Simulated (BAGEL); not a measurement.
# C3H7NO (dimethylformamide) at HF/3-21G (density fitting with cc-pvqz-jkfit)

Aim: the vertical singlet–triplet gap of C3H7NO (dimethylformamide) at HF/3-21G (density fitting with cc-pvqz-jkfit), from 2 runs. 

The calculation is run with BAGEL 1.2.2.

1 further run of the same task is left out (set aside as unsound or not needed). Runs told in other sessions of the task aren't counted.

## Step 1: The structure to begin with

The species is C3H7NO (12 atoms), meant as a singlet with charge 0. SMILES: `CN(C)C=O`. The shape is that of a PBE0-D4/def2-TZVP optimisation. This is one conformer, not always the lowest.

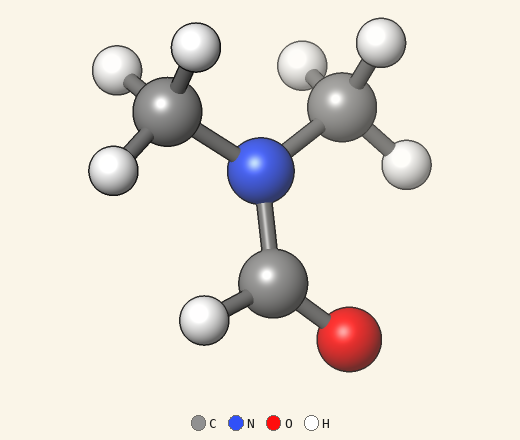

Viewed from a chosen angle; carbon grey, nitrogen blue, oxygen red, hydrogen white.

## Step 2: The energy at HF/3-21G (density fitting with cc-pvqz-jkfit)

calc.json reads:

```json
{ "bagel": [

{
  "title": "molecule",
  "basis": "3-21g",
  "df_basis": "cc-pvqz-jkfit",
  "angstrom": true,
  "geometry": [
    { "atom": "C", "xyz": [      -1.241570,      -0.325000,       0.464820 ] },
    { "atom": "N", "xyz": [       0.012870,       0.145170,      -0.061240 ] },
    { "atom": "C", "xyz": [       1.140280,      -0.742280,      -0.008870 ] },
    { "atom": "C", "xyz": [       0.110330,       1.387660,      -0.586990 ] },
    { "atom": "O", "xyz": [      -0.789600,       2.192680,      -0.668500 ] },
    { "atom": "H", "xyz": [      -1.979020,       0.466830,       0.346660 ] },
    { "atom": "H", "xyz": [      -1.146260,      -0.577460,       1.525860 ] },
    { "atom": "H", "xyz": [      -1.577290,      -1.217370,      -0.073320 ] },
    { "atom": "H", "xyz": [       1.375440,      -1.021620,       1.023860 ] },
    { "atom": "H", "xyz": [       2.013580,      -0.250280,      -0.439540 ] },
    { "atom": "H", "xyz": [       0.947230,      -1.660410,      -0.574230 ] },
    { "atom": "H", "xyz": [       1.134020,       1.602090,      -0.948530 ] }
  ]
},

{ "title": "hf" },

{ "title": "print", "file": "orbitals.molden", "orbitals": true }

]}
```

The run is started by

```
$ BAGEL_NUM_THREADS=1 BAGEL calc.json > calc.out
```

Standard output:

```text
* using 1 threads per process

  ===============================================================
  ===============================================================

  *** Geometry ***

  { "atom" : "C", "xyz" : [     -2.346227,     -0.614161,      0.878382 ] },
  { "atom" : "N", "xyz" : [      0.024321,      0.274332,     -0.115727 ] },
  { "atom" : "C", "xyz" : [      2.154817,     -1.402706,     -0.016762 ] },
  { "atom" : "C", "xyz" : [      0.208493,      2.622297,     -1.109250 ] },
  { "atom" : "O", "xyz" : [     -1.492128,      4.143565,     -1.263282 ] },
  { "atom" : "H", "xyz" : [     -3.739806,      0.882181,      0.655092 ] },
  { "atom" : "H", "xyz" : [     -2.166117,     -1.091241,      2.883458 ] },
  { "atom" : "H", "xyz" : [     -2.980646,     -2.300496,     -0.138555 ] },
  { "atom" : "H", "xyz" : [      2.599205,     -1.930582,      1.934815 ] },
  { "atom" : "H", "xyz" : [      3.805115,     -0.472961,     -0.830610 ] },
  { "atom" : "H", "xyz" : [      1.790005,     -3.137720,     -1.085137 ] },
  { "atom" : "H", "xyz" : [      2.142987,      3.027511,     -1.792462 ] },

  Number of auxiliary basis functions:      887

  Since a DF basis is specified, we compute 2- and 3-index integrals:
    o Being stored without compression. Storage requirement is 0.025 GB

  Number of basis functions:       59
  Number of electrons      :       40

    * METHOD: MOLECULE                             0.85

  *** RHF ***

  === Nuclear Repulsion ===
   182.5889573406

      * DIIS with orbital gradients will be used.

  === RHF iteration (3-21g) ===
      0       -245.45512277          0.02271433           0.10
      1       -245.54916644          0.01617520           0.10
      2       -245.61013690          0.00232771           0.10
      3       -245.61245015          0.00102652           0.10
      4       -245.61281618          0.00026557           0.10
      5       -245.61291871          0.00011366           0.10
      6       -245.61293142          0.00003944           0.10
      7       -245.61293274          0.00000893           0.10
      8       -245.61293279          0.00000243           0.10
      9       -245.61293279          0.00000079           0.10
     10       -245.61293280          0.00000026           0.10
     11       -245.61293280          0.00000008           0.10
     12       -245.61293280          0.00000004           0.10
     13       -245.61293280          0.00000002           0.10
     14       -245.61293280          0.00000001           0.10
    * SCF iteration converged.

    * Permanent dipole moment:
           (   -0.849337,     1.303594,    -0.295068) a.u.

    * METHOD: HF                                   1.66

    * METHOD: PRINT                                0.01

  ===============================================================
```

Run time: 2.6 s. Hardware: 1 thread of Arm Neoverse V1, shared host; peak memory 0.13 GiB.

## Step 3: The triplet

hf.json reads:

```json
{ "bagel": [

{
  "title": "molecule",
  "basis": "3-21g",
  "df_basis": "cc-pvqz-jkfit",
  "angstrom": "true",
  "geometry": [
    { "atom": "C", "xyz": [   -1.241570,   -0.325000,    0.464820 ] },
    { "atom": "N", "xyz": [    0.012870,    0.145170,   -0.061240 ] },
    { "atom": "C", "xyz": [    1.140280,   -0.742280,   -0.008870 ] },
    { "atom": "C", "xyz": [    0.110330,    1.387660,   -0.586990 ] },
    { "atom": "O", "xyz": [   -0.789600,    2.192680,   -0.668500 ] },
    { "atom": "H", "xyz": [   -1.979020,    0.466830,    0.346660 ] },
    { "atom": "H", "xyz": [   -1.146260,   -0.577460,    1.525860 ] },
    { "atom": "H", "xyz": [   -1.577290,   -1.217370,   -0.073320 ] },
    { "atom": "H", "xyz": [    1.375440,   -1.021620,    1.023860 ] },
    { "atom": "H", "xyz": [    2.013580,   -0.250280,   -0.439540 ] },
    { "atom": "H", "xyz": [    0.947230,   -1.660410,   -0.574230 ] },
    { "atom": "H", "xyz": [    1.134020,    1.602090,   -0.948530 ] }
  ]
},
{
  "title": "uhf",
  "nopen": 2
},
{
  "title": "print",
  "file": "orbitals.molden",
  "orbitals": "true"
}

]}
```

The run is started by

```
$ BAGEL_NUM_THREADS=1 BAGEL hf.json > hf.out
```

Standard output:

```text
* using 1 threads per process

  ===============================================================
  ===============================================================

  *** Geometry ***

  { "atom" : "C", "xyz" : [     -2.346227,     -0.614161,      0.878382 ] },
  { "atom" : "N", "xyz" : [      0.024321,      0.274332,     -0.115727 ] },
  { "atom" : "C", "xyz" : [      2.154817,     -1.402706,     -0.016762 ] },
  { "atom" : "C", "xyz" : [      0.208493,      2.622297,     -1.109250 ] },
  { "atom" : "O", "xyz" : [     -1.492128,      4.143565,     -1.263282 ] },
  { "atom" : "H", "xyz" : [     -3.739806,      0.882181,      0.655092 ] },
  { "atom" : "H", "xyz" : [     -2.166117,     -1.091241,      2.883458 ] },
  { "atom" : "H", "xyz" : [     -2.980646,     -2.300496,     -0.138555 ] },
  { "atom" : "H", "xyz" : [      2.599205,     -1.930582,      1.934815 ] },
  { "atom" : "H", "xyz" : [      3.805115,     -0.472961,     -0.830610 ] },
  { "atom" : "H", "xyz" : [      1.790005,     -3.137720,     -1.085137 ] },
  { "atom" : "H", "xyz" : [      2.142987,      3.027511,     -1.792462 ] },

  Number of auxiliary basis functions:      887

  Since a DF basis is specified, we compute 2- and 3-index integrals:
    o Being stored without compression. Storage requirement is 0.025 GB

  Number of basis functions:       59
  Number of electrons      :       40

    * METHOD: MOLECULE                             0.86

  *** Open-shell HF ***

  === Nuclear Repulsion ===
   182.5889573406

      * DIIS with orbital gradients will be used.

  === UHF iteration (3-21g) ===
      0       -245.20202085          0.04435071           0.20
      1       -245.34912392          0.03105903           0.20
      2       -245.39677777          0.02096133           0.20
      3       -245.43183193          0.00368002           0.19
      4       -245.43750635          0.00230263           0.19
      5       -245.44035803          0.00164092           0.20
      6       -245.44234816          0.00091095           0.20
      7       -245.44322777          0.00060674           0.20
      8       -245.44364805          0.00029466           0.19
      9       -245.44380035          0.00012804           0.20
     10       -245.44383203          0.00004008           0.20
     11       -245.44383588          0.00001729           0.20
     12       -245.44383641          0.00000510           0.19
     13       -245.44383664          0.00000319           0.19
     14       -245.44383673          0.00000127           0.19
     15       -245.44383676          0.00000099           0.21
     16       -245.44383678          0.00000081           0.20
     17       -245.44383678          0.00000078           0.19
     18       -245.44383678          0.00000077           0.19
     19       -245.44383678          0.00000075           0.20
     20       -245.44383678          0.00000072           0.20
     21       -245.44383679          0.00000067           0.19
     22       -245.44383680          0.00000042           0.19
     23       -245.44383680          0.00000014           0.20
     24       -245.44383680          0.00000009           0.20
     25       -245.44383680          0.00000008           0.19
     26       -245.44383680          0.00000005           0.19
     27       -245.44383680          0.00000003           0.20
     28       -245.44383680          0.00000002           0.20
     29       -245.44383680          0.00000001           0.20
    * SCF iteration converged.

    * S^2 (UHF) is 2.0197

    * Permanent dipole moment:
           (   -0.354940,     1.652668,    -0.568477) a.u.

    * METHOD: UHF                                  6.08

    * METHOD: PRINT                                0.01

  ===============================================================
```

Wall time 7.2 s (1 thread of Arm Neoverse V1, shared host); peak memory 0.13 GiB.

## Step 4: Results

At HF/3-21G (density fitting with cc-pvqz-jkfit):

| quantity | value |
| --- | --- |
| singlet: total energy | -245.61293 Eh |
| singlet: dipole moment | 4.03 D |
| singlet: HOMO energy | -9.84 eV |
| singlet: LUMO energy | 5.77 eV |
| singlet: HOMO–LUMO gap | 15.61 eV |
| triplet: total energy | -245.44384 Eh |
| triplet: dipole moment | 4.53 D |
| triplet: ⟨S²⟩ | 2.020 |
| vertical energy of the triplet above the singlet | 4.601 eV |

What this shows: At this shape the triplet lies 4.60 eV (444 kJ/mol) above the singlet.
